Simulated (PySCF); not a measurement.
CH₈AlNO: geometry relaxation (part 1 of 2)

- system: CH₈AlNO
- method: RKS PBE0-D4/def2-TZVP, density fitting (PySCF 2.14.0)

The geometry is a transition state displaced along its imaginary mode. The reaction was set up to form Al1–H6 and N2–H5 and to break Al1–N2 and H5–H6 (atoms counted from 1 in the order of the input); sticks are drawn by distance alone.

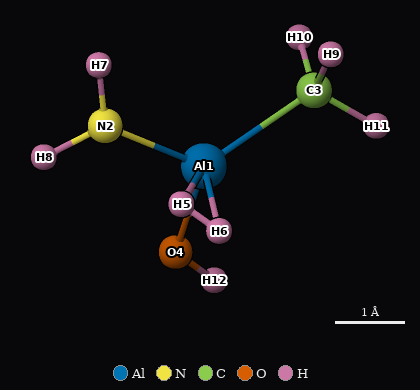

Figure 1. The input geometry (ball-and-stick view, seen at a tilt; atoms are numbered from 1 in the order of the input). Sticks mark near contacts.

**Input**
```python
import json, numpy as np
from pyscf import gto, scf, dft, mp, cc
EV, BOHR = 27.211386245988, 0.529177210903
mol = gto.M(atom="""
Al 0.048390 0.146339 -0.332123
N 1.581924 0.555023 0.550537
C -1.055925 -1.375679 0.211533
O 0.009708 0.823568 -1.909434
H 0.121001 1.487080 0.904814
H -0.532256 1.623024 0.798901
H 1.975028 0.043918 1.297707
H 2.257356 1.163727 0.101295
H -1.114108 -1.476378 1.288173
H -0.562441 -2.290201 -0.163379
H -2.079207 -1.392273 -0.173408
H -0.649370 0.691953 -2.574617
""", basis="def2-tzvp", charge=0, spin=0, max_memory=8670, verbose=0)
def mean_field(mol, dm=None):
    mf = dft.RKS(mol, xc="pbe0").density_fit()
    mf.conv_tol = 1e-9; mf.grids.level = 4
    mf.kernel(dm0=dm)
    if not mf.converged: mf = mf.newton().run(mf.mo_coeff, mf.mo_occ)
    assert mf.converged
    return mf
def d4(mol):
    from pyscf.dispersion.dftd4 import DFTD4Dispersion
    real = gto.M(atom=[(mol.atom_pure_symbol(i), mol.atom_coord(i)) for i in range(12)], unit='B', charge=mol.charge, spin=None, basis='def2-svp', verbose=0)
    r = DFTD4Dispersion(real, xc="pbe0", atm=True).get_dispersion(grad=True); return r["energy"], r["gradient"]
def energy_and_gradient(mol, dm=None):
    mf = mean_field(mol, dm); e, g = d4(mol)
    return mf, (mf.e_tot + e) * EV, (mf.nuc_grad_method().kernel()[:12] + g) * EV / BOHR
out = {}
# rational-function steps on a BFGS-updated Hessian; the first Hessian (eV/A^2) comes from GFN2-xTB
H = np.load("h0.npy"); x = mol.atom_coords(unit="A").ravel(); dm = old = None; trust = 0.2; steps = []
for it in range(90):
    mol.set_geom_(x.reshape(-1, 3), unit="A"); mf, e, g = energy_and_gradient(mol, dm); g = g.ravel(); dm = mf.make_rdm1()
    print(f"relax step {it + 1}: E = {e:.6f} eV, largest force component {abs(g).max():.4f} eV/A", flush=True); steps.append([e, x.reshape(-1, 3).tolist(), (-g).reshape(-1, 3).tolist()])
    if abs(g).max() < 0.008: out['converged'] = True; break
    if old is not None:
        s, z = x - old[0], g - old[1]
        if s @ z > 1e-8: H = H + np.outer(z, z) / (s @ z) - np.outer(H @ s, H @ s) / (s @ H @ s)
        trust = max(0.03, trust / 2) if e > old[2] + 1e-4 else min(0.35, trust * 1.3)
    w, V = np.linalg.eigh(H); w = np.maximum(abs(w), 0.08); f = V.T @ g; M = np.diag(np.append(w, 0.0)); M[-1, :-1] = M[:-1, -1] = f
    dx = V @ (-f / (w - np.linalg.eigvalsh(M)[0])); big = np.linalg.norm(dx.reshape(-1, 3), axis=1).max(); dx *= min(1, trust / big)
    old = (x, g, e); x = x + dx
out.update(energy=e, forces=steps[-1][2], positions=steps[-1][1], steps=steps)
out['s2'] = mf.spin_square()[0]; out['nelec'] = mol.nelec
print(f"Total energy {out['energy']:.6f} eV, <S^2> {out['s2']:.4f}")
json.dump(out, open("out.json", "w"), default=float)
```

Run on 4 threads of Intel Xeon @ 2.50GHz, 180 GiB of memory available, shared host.

Run as:
```bash
OMP_NUM_THREADS=4 python run.py
```

**Output**
```
relax step 1: E = -11296.694212 eV, largest force component 5.0383 eV/A
relax step 2: E = -11297.233534 eV, largest force component 1.4392 eV/A
relax step 3: E = -11297.385197 eV, largest force component 0.4721 eV/A
relax step 4: E = -11297.344879 eV, largest force component 1.7670 eV/A
relax step 5: E = -11297.443512 eV, largest force component 0.4332 eV/A
relax step 6: E = -11297.443433 eV, largest force component 0.6728 eV/A
relax step 7: E = -11297.470402 eV, largest force component 0.3878 eV/A
relax step 8: E = -11297.465024 eV, largest force component 0.4891 eV/A
relax step 9: E = -11297.476365 eV, largest force component 0.3337 eV/A
relax step 10: E = -11297.448354 eV, largest force component 1.0681 eV/A
relax step 11: E = -11297.479347 eV, largest force component 0.1615 eV/A
relax step 12: E = -11297.461515 eV, largest force component 0.6477 eV/A
relax step 13: E = -11297.479224 eV, largest force component 0.2171 eV/A
relax step 14: E = -11297.481045 eV, largest force component 0.2079 eV/A
relax step 15: E = -11297.482677 eV, largest force component 0.0679 eV/A
relax step 16: E = -11297.482818 eV, largest force component 0.0638 eV/A
relax step 17: E = -11297.483159 eV, largest force component 0.0280 eV/A
relax step 18: E = -11297.483331 eV, largest force component 0.0251 eV/A
relax step 19: E = -11297.483487 eV, largest force component 0.0145 eV/A
relax step 20: E = -11297.483600 eV, largest force component 0.0193 eV/A
relax step 21: E = -11297.483692 eV, largest force component 0.0194 eV/A
relax step 22: E = -11297.483822 eV, largest force component 0.0142 eV/A
relax step 23: E = -11297.484075 eV, largest force component 0.0206 eV/A
relax step 24: E = -11297.484217 eV, largest force component 0.0305 eV/A
relax step 25: E = -11297.484283 eV, largest force component 0.0296 eV/A
relax step 26: E = -11297.484381 eV, largest force component 0.0134 eV/A
relax step 27: E = -11297.484455 eV, largest force component 0.0146 eV/A
relax step 28: E = -11297.484524 eV, largest force component 0.0119 eV/A
relax step 29: E = -11297.484573 eV, largest force component 0.0075 eV/A
```

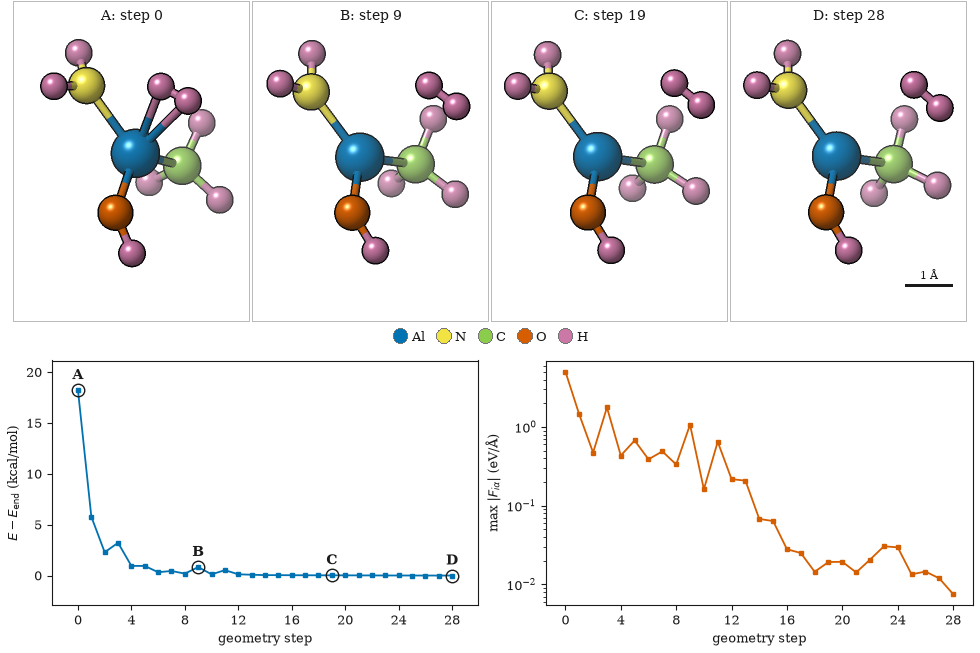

Figure 2. Frames of the relaxation (ball-and-stick view, seen at a tilt) above the curves, on which the letters mark them (the first geometry is step 0 here and step 1 in the log).

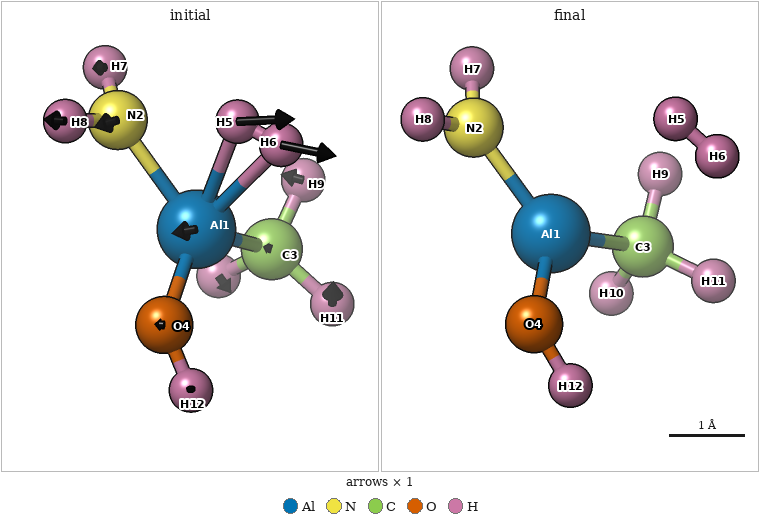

Figure 3. Before (left) and after (right) the relaxation, at one scale (ball-and-stick view, seen at a tilt). The black arrows give the displacements, at true length. The energy falls by 18.2 kcal/mol in 28 geometry steps. Largest force component: 5 eV/Å at the start, 0.0075 eV/Å at the end. H5 moves most after the best rigid fit: 0.85 Å. Largest moves by element: H 0.85 Å, N 0.39 Å, Al 0.38 Å, O 0.14 Å, C 0.13 Å. Among the contacts that change: Al1–H6 1.949 → 2.875 Å, Al1–H5 1.826 → 2.707 Å, H5–H6 0.676 → 0.749 Å, Al1–N2 1.816 → 1.767 Å. Among the angles that change: Al1–N2–H8 118.8° → 124.5°, Al1–C3–H11 116.2° → 111.8°, Al1–C3–H10 107.3° → 111.4°. (Atoms are counted from 1 in the order of the input.)

```
Total energy -11297.484573 eV, <S^2> 0.0000
```

**Trajectory as extended XYZ (Å, eV, eV/Å), 29 frames, from step=1 to step=29**
```
12
Properties=species:S:1:pos:R:3:forces:R:3 step=1 energy=-11296.69421
Al    0.0484    0.1463   -0.3321    0.4743  -0.5430  -0.6104
N     1.5819    0.5550    0.5505    0.1712   0.0890  -1.2132
C    -1.0559   -1.3757    0.2115    0.1767  -0.0414  -0.3600
O     0.0097    0.8236   -1.9094    0.3281   0.0878   0.7426
H     0.1210    1.4871    0.9048    3.7338  -0.2942   1.0518
H    -0.5323    1.6230    0.7989   -5.0383   1.3042  -0.6352
H     1.9750    0.0439    1.2977    0.5674  -0.5081   0.6122
H     2.2574    1.1637    0.1013    0.0158  -0.2803   0.2110
H    -1.1141   -1.4764    1.2882   -0.0150  -0.0358   0.3895
H    -0.5624   -2.2902   -0.1634   -0.1096   0.2197   0.0809
H    -2.0792   -1.3923   -0.1734    0.0502   0.0975  -0.0400
H    -0.6494    0.6920   -2.5746   -0.3539  -0.0954  -0.2281
12
Properties=species:S:1:pos:R:3:forces:R:3 step=2 energy=-11297.23353
Al    0.1486    0.0838   -0.3679   -0.0260  -0.3171  -0.3002
N     1.6550    0.4913    0.4858    0.3447  -0.2441  -0.0361
C    -1.0240   -1.3716    0.2062    0.0701  -0.0197  -0.0586
O     0.0321    0.8351   -1.8953   -0.2154   0.0062  -0.0809
H    -0.0147    1.5485    0.9291    0.8495   0.1449   0.4253
H    -0.7238    1.6805    0.7937   -1.4392   0.3416  -0.2033
H     2.0073    0.0133    1.2984    0.1107   0.0209  -0.0499
H     2.3416    1.1215    0.1015    0.0586  -0.0888   0.0632
H    -1.0965   -1.4546    1.2935    0.0180   0.0205   0.0433
H    -0.5858   -2.3138   -0.1507   -0.0664   0.0387   0.0327
H    -2.0461   -1.3288   -0.1869    0.1206   0.0709  -0.0062
H    -0.6930    0.6949   -2.5063    0.1744   0.0273   0.1703
12
Properties=species:S:1:pos:R:3:forces:R:3 step=3 energy=-11297.38520
Al    0.2074    0.0247   -0.4060   -0.1804  -0.1071  -0.2782
N     1.6835    0.4421    0.4727    0.4721  -0.0129   0.0799
C    -0.9748   -1.3998    0.2010   -0.0408  -0.0833  -0.0048
O     0.0301    0.8440   -1.8924    0.3400   0.0357   0.3685
H    -0.1694    1.6288    0.9707   -0.0725   0.1416   0.1125
H    -0.8984    1.7241    0.7946   -0.2243   0.0746  -0.0142
H     2.0440    0.0109    1.3104   -0.0897  -0.0104  -0.1301
H     2.3550    1.1040    0.1136   -0.0110  -0.0468   0.0159
H    -1.0450   -1.4296    1.2946    0.0240  -0.0052  -0.0706
H    -0.5955   -2.3793   -0.1235   -0.0671   0.1204   0.0484
H    -1.9948   -1.3029   -0.1900    0.1086  -0.0043   0.0211
H    -0.6441    0.7387   -2.5491   -0.2587  -0.1018  -0.1474
12
Properties=species:S:1:pos:R:3:forces:R:3 step=4 energy=-11297.34488
Al    0.2842    0.0451   -0.4673    0.1471   0.1277   0.0259
N     1.7279    0.4868    0.4645    0.3482  -0.3323   0.2105
C    -0.9066   -1.3665    0.1638    0.0835  -0.0282   0.0404
O     0.0499    0.8568   -1.9528   -1.7670  -0.8677  -1.0109
H    -0.3496    1.7469    1.0665   -0.4031   0.0849  -0.0748
H    -1.0819    1.8089    0.8565    0.2998  -0.0138   0.0959
H     1.9440   -0.1479    1.2338    0.2163   0.5089  -0.2935
H     2.5293    1.0577    0.1975   -0.4983  -0.4052   0.2125
H    -0.9719   -1.3715    1.2576    0.0034   0.0018  -0.0561
H    -0.5596   -2.3604   -0.1406    0.0020   0.0487   0.0075
H    -1.9212   -1.2521   -0.2246   -0.0462   0.0174  -0.0056
H    -0.7443    0.5058   -2.4535    1.6158   0.8585   0.8477
12
Properties=species:S:1:pos:R:3:forces:R:3 step=5 energy=-11297.44351
Al    0.2894    0.0020   -0.4574    0.0942   0.0053   0.2629
N     1.7453    0.4520    0.4533   -0.3047  -0.2684  -0.1395
C    -0.9174   -1.3877    0.1819    0.1280   0.1002   0.0339
O     0.0674    0.8236   -1.9161   -0.1728   0.1186  -0.4332
H    -0.4074    1.7757    1.0732   -0.4141   0.0699  -0.0936
H    -1.1371    1.8294    0.8535    0.3506  -0.0224   0.1120
H     1.9989   -0.1297    1.2318    0.2806   0.0717   0.1834
H     2.5059    1.0354    0.1514    0.0241  -0.0086   0.0374
H    -0.9742   -1.3972    1.2730   -0.0188  -0.0024   0.0356
H    -0.5762   -2.3749   -0.1296    0.0428  -0.1536  -0.0352
H    -1.9286   -1.2634   -0.2059   -0.1044   0.0352  -0.0199
H    -0.6641    0.6450   -2.5061    0.0957   0.0549   0.0557
12
Properties=species:S:1:pos:R:3:forces:R:3 step=6 energy=-11297.44343
Al    0.3166   -0.0406   -0.4406   -0.2981   0.0240  -0.0887
N     1.7864    0.3526    0.4462    0.2583   0.0054   0.1653
C    -0.9471   -1.3955    0.1573   -0.0812  -0.0500  -0.1901
O     0.0840    0.8466   -1.8899   -0.5807  -0.2998  -0.2665
H    -0.3897    1.7664    1.0625   -0.1429   0.0503   0.0075
H    -1.1121    1.8193    0.8512    0.0861  -0.0018   0.0293
H     2.1667   -0.0094    1.3070   -0.2279  -0.1102  -0.1221
H     2.4159    1.0451    0.0858    0.1922   0.2028  -0.1262
H    -1.0012   -1.4242    1.2460   -0.0169  -0.0112   0.1135
H    -0.6421   -2.3947   -0.1751   -0.0490   0.0398   0.0171
H    -1.9630   -1.2199   -0.2245    0.1885  -0.0315   0.0648
H    -0.7077    0.6658   -2.4229    0.6728   0.1826   0.3955
12
Properties=species:S:1:pos:R:3:forces:R:3 step=7 energy=-11297.47040
Al    0.2926   -0.0087   -0.4640   -0.0922   0.0943  -0.2248
N     1.7738    0.3507    0.4272    0.2821   0.2158  -0.0876
C    -0.9233   -1.3898    0.1665   -0.0797  -0.1002  -0.0393
O     0.0595    0.8804   -1.9091    0.2967  -0.0849   0.3878
H    -0.4284    1.7805    1.0971   -0.0059   0.0319   0.0339
H    -1.1459    1.8346    0.8836   -0.0368   0.0025  -0.0145
H     2.0633   -0.1127    1.2705   -0.0130  -0.0596   0.0560
H     2.4818    1.0150    0.1427   -0.1770  -0.1354   0.0185
H    -0.9454   -1.4087    1.2612    0.0005  -0.0290  -0.0286
H    -0.6236   -2.3909   -0.1701   -0.0136   0.1135   0.0447
H    -1.9504   -1.2307   -0.1804    0.0648  -0.0013   0.0242
H    -0.6387    0.6943   -2.5248   -0.2246  -0.0473  -0.1704
12
Properties=species:S:1:pos:R:3:forces:R:3 step=8 energy=-11297.46502
Al    0.2996   -0.0216   -0.4454    0.1568  -0.1755   0.3867
N     1.7895    0.3859    0.4189   -0.4043  -0.4891   0.3416
C    -0.9326   -1.3929    0.1834    0.1062   0.1816   0.1273
O     0.1130    0.8071   -1.9016   -0.0616   0.1813  -0.3830
H    -0.4850    1.8541    1.1128   -0.2348   0.0340  -0.0708
H    -1.2015    1.8952    0.8708    0.2125  -0.0184   0.0737
H     2.0620   -0.0557    1.2855    0.0478   0.1335  -0.1550
H     2.5093    0.9797    0.0695    0.3461   0.2863  -0.1116
H    -1.0134   -1.4139    1.2736   -0.0018   0.0450   0.0060
H    -0.5979   -2.3815   -0.1220    0.0650  -0.2215  -0.0965
H    -1.9322   -1.2497   -0.2226   -0.1706   0.0100  -0.0428
H    -0.5816    0.6112   -2.5238   -0.0608   0.0331  -0.0750
12
Properties=species:S:1:pos:R:3:forces:R:3 step=9 energy=-11297.47637
Al    0.3225   -0.0345   -0.4603   -0.0227  -0.0627   0.1353
N     1.7980    0.3687    0.4310   -0.3016  -0.0180  -0.3081
C    -0.9297   -1.3875    0.1778    0.0139  -0.0464  -0.0556
O     0.1195    0.8161   -1.9152   -0.0730   0.0368  -0.1932
H    -0.5036    1.8337    1.1154   -0.0276   0.0245   0.0100
H    -1.2169    1.8772    0.8858    0.0114  -0.0076  -0.0017
H     2.1063   -0.1091    1.2510    0.1495  -0.1501   0.3337
H     2.5028    0.9981    0.0961    0.1422   0.1229  -0.0372
H    -0.9629   -1.4050    1.2708    0.0002  -0.0137   0.0129
H    -0.6436   -2.3942   -0.1521   -0.0262   0.0925   0.0257
H    -1.9495   -1.2081   -0.1801    0.0687  -0.0050   0.0141
H    -0.6072    0.6644   -2.5174    0.0663   0.0267   0.0644
12
Properties=species:S:1:pos:R:3:forces:R:3 step=10 energy=-11297.44835
Al    0.3189   -0.0424   -0.4714   -0.2022   0.2677  -0.3898
N     1.7937    0.2986    0.4314    1.0681   0.4569   0.5885
C    -0.9038   -1.4125    0.1606    0.0428   0.0828   0.0273
O     0.0954    0.8607   -1.9181   -0.0337  -0.2285   0.2108
H    -0.5028    1.8637    1.0731    0.0343   0.0136   0.0374
H    -1.2134    1.8949    0.8402   -0.0549   0.0006  -0.0196
H     2.0450   -0.1072    1.3381   -0.2783   0.2059  -0.7140
H     2.5045    1.0002    0.1860   -0.6739  -0.6076   0.1027
H    -0.9316   -1.4398    1.2529   -0.0061  -0.0023   0.0230
H    -0.5809   -2.3963   -0.1767    0.0445  -0.1921  -0.0401
H    -1.9223   -1.2708   -0.1977   -0.1293   0.0358  -0.0305
H    -0.6535    0.7718   -2.5101    0.1900  -0.0331   0.2045
12
Properties=species:S:1:pos:R:3:forces:R:3 step=11 energy=-11297.47935
Al    0.3111   -0.0290   -0.4522    0.0327   0.0652  -0.0716
N     1.7876    0.3449    0.4470   -0.0757   0.0240  -0.1615
C    -0.9132   -1.4046    0.1657   -0.0143   0.0771   0.0230
O     0.1128    0.8422   -1.9059    0.0481  -0.0485   0.0891
H    -0.5142    1.8778    1.1033   -0.0279   0.0153   0.0101
H    -1.2272    1.9123    0.8711    0.0143  -0.0084  -0.0015
H     2.0888   -0.1232    1.2814    0.0404  -0.0533   0.1138
H     2.4980    0.9764    0.1188    0.0516   0.0483   0.0109
H    -0.9412   -1.4432    1.2573   -0.0193  -0.0034   0.0375
H    -0.6021   -2.3905   -0.1809    0.0400  -0.1286  -0.0450
H    -1.9324   -1.2463   -0.1911   -0.0674   0.0132   0.0002
H    -0.6161    0.7034   -2.5054   -0.0213  -0.0013  -0.0042
```
